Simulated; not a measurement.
# Work function of Hf₂CF₂ MXene monolayer

Hf₂CF₂ MXene monolayer between vacuum on both sides (PBE-D4, 18 × 18 k-points in the plane). The curve is the electrostatic potential energy of an electron, averaged over planes parallel to the surface; zero is the Fermi level.

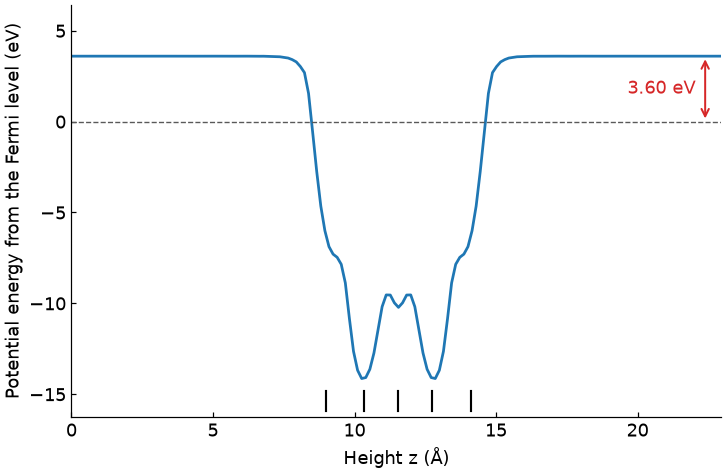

Away from the layers the potential is flat, and its height above the Fermi level is the work function: 3.60 eV on both faces. The ticks at the foot mark the five atomic layers, 5.1 Å from the first to the last. Near the atoms the curve depends on how their cores are smoothed; only its flat parts count here. Whether such a sheet can be made isn't tested here.

Values given without a source come from calculations.

Cost of the run (SCF, bands and DOS, PBE-D4, Hf2CF2, 5 atoms, k-mesh 18×18×1, cutoff 420 eV): 17 s of wall time on 4 threads of Intel Xeon Platinum 8488C (Sapphire Rapids), shared host.
